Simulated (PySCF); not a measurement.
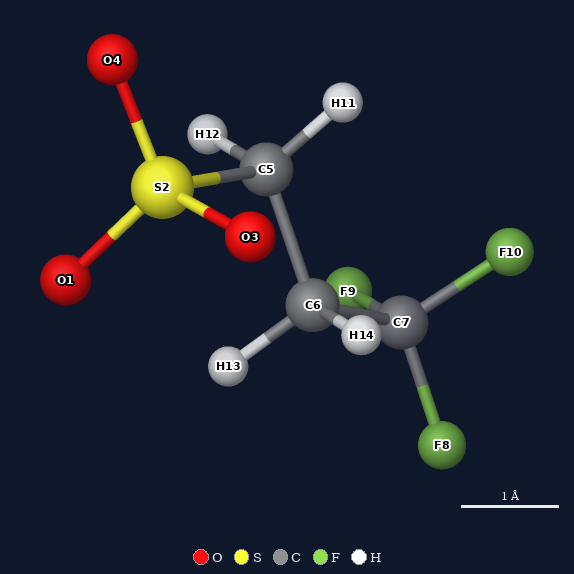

Figure 1. The structure (ball-and-stick view, seen at a tilt; atoms are numbered from 1 in the order of the input). Bond lengths as drawn: C–C 1.51 Å, C–F 1.35 Å, C–H 1.08 to 1.09 Å, C–S 1.85 Å and O–S 1.46 Å.

**NMR shielding calculation of C3H4F3O3S (charge −1)**

System: C3H4F3O3S, charge −1.
Method: GIAO PBE0/pcSseg-1 NMR shielding, non-relativistic, gas phase (PySCF 2.14.0).

The geometry comes from this level: GFN2-xTB. Figures and captions count atoms from 1; the log counts them from 0 in places.

Input file
```
{"job": {"kind": "nmr", "xc": "PBE0", "basis": "pcSseg-1"}, "charge": -1, "multiplicity": 1}
O     -1.934088    -0.523841     1.592110
S     -2.070055     0.098540     0.279335
O     -2.008996     1.556365     0.305134
O     -3.148787    -0.444398    -0.534190
C     -0.499740    -0.379241    -0.583554
C      0.535572     0.224346     0.328266
C      1.956826     0.000765    -0.115633
F      2.868137     0.557505     0.717208
F      2.301152    -1.300265    -0.193163
F      2.230873     0.516174    -1.330692
H     -0.510751     0.060528    -1.574783
H     -0.455737    -1.461782    -0.629924
H      0.395364    -0.202607     1.324198
H      0.339551     1.297438     0.393522
```

The first line tells a small driver script what to run in PySCF; the rest is the geometry in Å.

Command:
```bash
OMP_NUM_THREADS=1 python <driver script> task.json out
```

Output
```
coarse grid: 13880 points
cycle   1  E = -1038.7793460862  dE =  2.319e+00  |g| = 1.546e+00  |ddm| = 3.715e+00
cycle   2  E = -1038.1696764556  dE =  6.097e-01  |g| = 2.448e+00  |ddm| = 3.133e+00
cycle   3  E = -1039.1841636582  dE = -1.014e+00  |g| = 1.915e-01  |ddm| = 2.161e+00
cycle   4  E = -1039.1915264078  dE = -7.363e-03  |g| = 8.119e-02  |ddm| = 2.315e-01
cycle   5  E = -1039.1929231474  dE = -1.397e-03  |g| = 1.975e-02  |ddm| = 6.713e-02
cycle   6  E = -1039.1929872748  dE = -6.413e-05  |g| = 6.200e-03  |ddm| = 1.795e-02
cycle   7  E = -1039.1929930622  dE = -5.787e-06  |g| = 2.221e-03  |ddm| = 5.762e-03
final grid: 135296 points
cycle   8  E = -1039.3051872656  dE = -4.671e-05  |g| = 1.252e-02  |ddm| = 2.966e-02
cycle   9  E = -1039.3051497599  dE =  3.751e-05  |g| = 1.879e-02  |ddm| = 2.489e-02
cycle  10  E = -1039.3052167138  dE = -6.695e-05  |g| = 1.654e-03  |ddm| = 1.518e-02
cycle  11  E = -1039.3052171812  dE = -4.674e-07  |g| = 4.339e-04  |ddm| = 1.616e-03
cycle  12  E = -1039.3052172105  dE = -2.932e-08  |g| = 1.941e-04  |ddm| = 4.598e-04
cycle  13  E = -1039.3052172168  dE = -6.233e-09  |g| = 4.978e-05  |ddm| = 1.741e-04
cycle  14  E = -1039.3052172172  dE = -4.179e-10  |g| = 1.473e-05  |ddm| = 4.477e-05
```

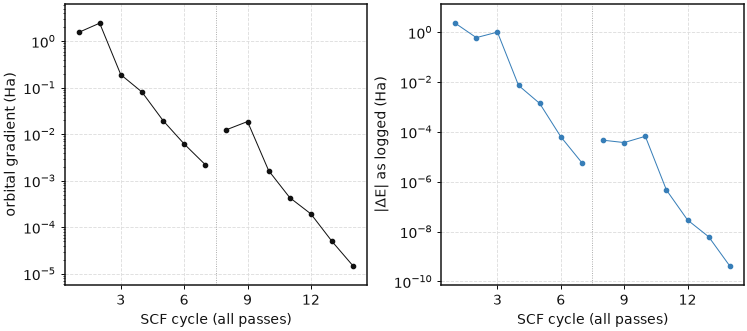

Figure 2. Convergence of the self-consistent field: orbital gradient and size of the energy change against the SCF cycle. The dotted line marks the change from a coarse to the final integration grid. The first 7 cycles use a coarse grid, the final grid takes over at cycle 8, and the field converges after 14 cycles in all.

```
converged SCF energy = -1039.3052172172

GIAO shielding tensors (ppm)
atom      isotropic    diamagn.    paramagn.     s11        s22        s33       span
  0 O      119.519     404.789    -285.271     70.484    104.951    183.121    112.637
  1 S      189.994    1049.162    -859.168     50.198    243.113    276.671    226.473
  2 O      119.520     404.788    -285.269     70.514    104.939    183.106    112.592
  3 O      115.663     399.860    -284.197     88.621     92.414    165.953     77.332
  4 C      135.751     255.944    -120.193    116.783    119.671    170.800     54.017
  5 C      150.552     255.122    -104.570    128.905    147.850    174.899     45.994
  6 C       46.694     243.560    -196.866     38.032     40.047     62.002     23.970
  7 F      250.893     472.610    -221.717    155.015    247.921    349.742    194.727
  8 F      259.106     475.248    -216.142    164.642    265.314    347.361    182.719
  9 F      259.123     475.262    -216.139    164.629    265.524    347.217    182.588
 10 H       29.646      33.647      -4.001     26.012     30.326     32.599      6.587
 11 H       29.647      33.651      -4.004     26.025     30.319     32.597      6.573
 12 H       28.510      33.032      -4.522     23.123     29.497     32.909      9.785
 13 H       28.497      33.025      -4.529     23.099     29.484     32.907      9.809
```

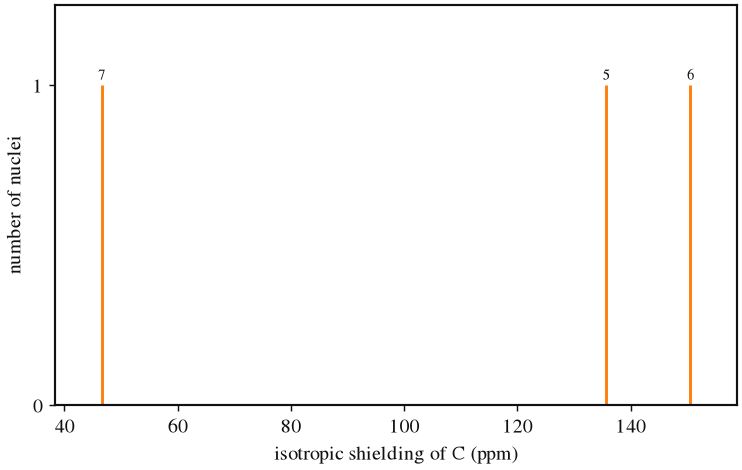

Figure 3. Isotropic shieldings of the carbon nuclei in this fixed geometry, labelled by atom number; shielding grows to the right, so chemical shift grows to the left. The least shielded is C7 (46.7 ppm), the most shielded C6 (150.6 ppm).

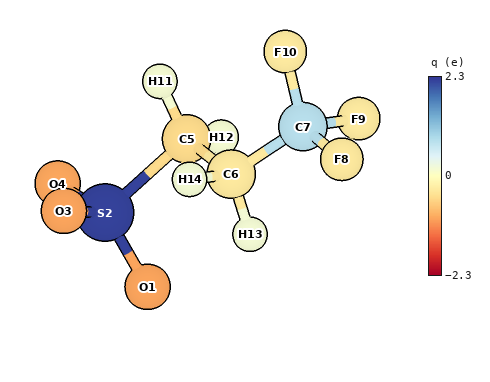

Figure 4. IAO charges, as the colour of each atom (ball-and-stick view, seen at a tilt; atoms are numbered from 1 in the order of the input). By element: O −0.98 to −0.97, S +2.20, C −0.50 to +0.80, F −0.31 to −0.30 and H +0.15 to +0.18 e.

Summary

| quantity | value |
| --- | --- |
| outcome | converged |
| total energy | −1039.305217 hartree |
| HOMO | −2.41 eV |
| LUMO | 5.66 eV |
| isotropic shielding, O | 115.7 to 119.5 ppm |
| isotropic shielding, S | 190.0 ppm |
| isotropic shielding, C | 46.7 to 150.6 ppm |
| isotropic shielding, F | 250.9 to 259.1 ppm |
| isotropic shielding, H | 28.5 to 29.6 ppm |
| hardware | 1 CPU thread, shared host |
| wall time | 30 s |
| peak memory | 0.85 GiB |

Hardware: one thread of Arm Neoverse V1. The machine was shared with other jobs.
